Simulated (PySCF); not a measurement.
**Atomic calculation for No⁶⁹⁺**

No⁶⁹⁺, configuration 1s2 2s2 2p6 3s2 3p6 3d10 4s2 4p3, multiplicity 4. Computed at this level: unrestricted PBE0, even-tempered 17s14p7d4f4g, spin-free X2C-1e, Gaussian nucleus (PySCF).

**The program's output (extracts)**
```
damping factor = 0
level_shift factor = 0
DIIS = <class 'pyscf.scf.diis.CDIIS'>
diis_start_cycle = 1
diis_space = 10
diis_damp = 0
SCF conv_tol = 1e-09
SCF conv_tol_grad = None
number electrons alpha = 18  beta = 15
XC functionals = PBE0
    C. Adamo and V. Barone.,  J. Chem. Phys. 110, 6158 (1999)
    M. Ernzerhof and G. E. Scuseria.,  J. Chem. Phys. 110, 5029 (1999)
cycle= 1 E= -32245.9070417781  delta_E= -0.0249  |g|= 0.0456  |ddm|= 0.043
cycle= 2 E= -32245.9070423772  delta_E= -5.99e-07  |g|= 0.000872  |ddm|= 0.000361
cycle= 3 E= -32245.9070423789  delta_E= -1.72e-09  |g|= 8.83e-05  |ddm|= 2.26e-05
cycle= 4 E= -32245.9070423789  delta_E= 1.46e-11  |g|= 3.84e-06  |ddm|= 2.41e-06
converged SCF energy = -32245.9070423789  <S^2> = 3.7500047  2S+1 = 4.0000023
```

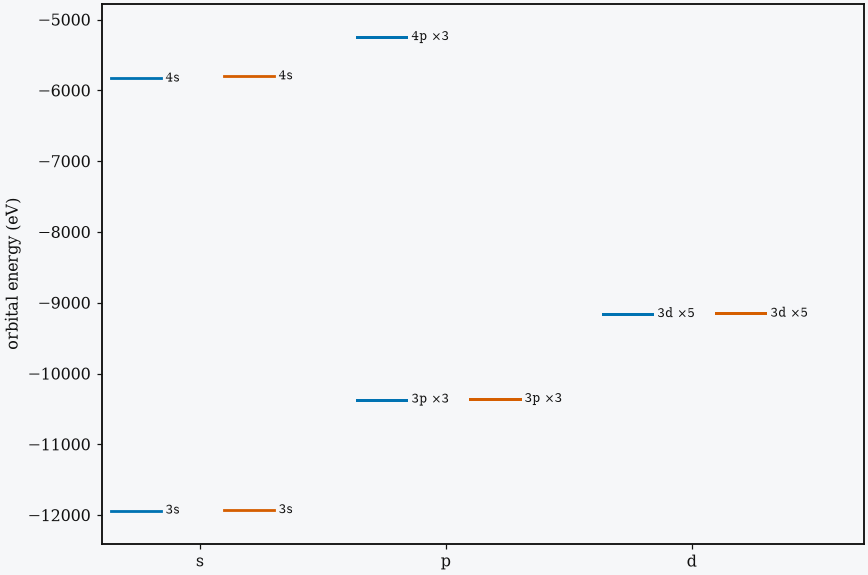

Fig. 1: Orbital energies of the mean field, from the top down to −11.94 keV, by angular momentum, α spin at the left of each column and β at the right; ×n counts the orbitals under one label. The highest filled orbital is 4p α at −5246 eV, the lowest empty one p β at −5202 eV.

**The input**
```python
from pyscf import gto, scf, dft, mp, cc
mol = gto.M(atom="No 0 0 0", charge=69, spin=3, symmetry="D2h",
            basis=gto.etbs([(0, 17, 12, 2.5), (1, 14, 16, 2.5), (2, 7, 29, 2.5), (3, 4, 75, 2.7), (4, 4, 110, 2.7)]),
            nucmod="G")
mf = dft.UKS(mol, xc="PBE0").sfx2c1e()
mf.irrep_nelec = {'Ag': (6, 6), 'B1g': (1, 1), 'B2g': (1, 1), 'B3g': (1, 1), 'B1u': (3, 2), 'B2u': (3, 2), 'B3u': (3, 2)}
mf.kernel()
```

The script is an equivalent of what the driver set up; the driver started from orbitals of its own, so the log can be shorter than this script's would be, and it computed the properties (radii, ⟨L²⟩, response) afterwards. It held the occupations shell by shell, which the script's counts by irreducible representation don't always enforce.

**Results in brief**

- outcome: converged
- total energy: −32245.9070 hartree
- ⟨S²⟩: 3.750
- SCF iterations: 4
- hardware: 1 CPU thread, shared host
- CPU time: 4.7 s (integrals apart)
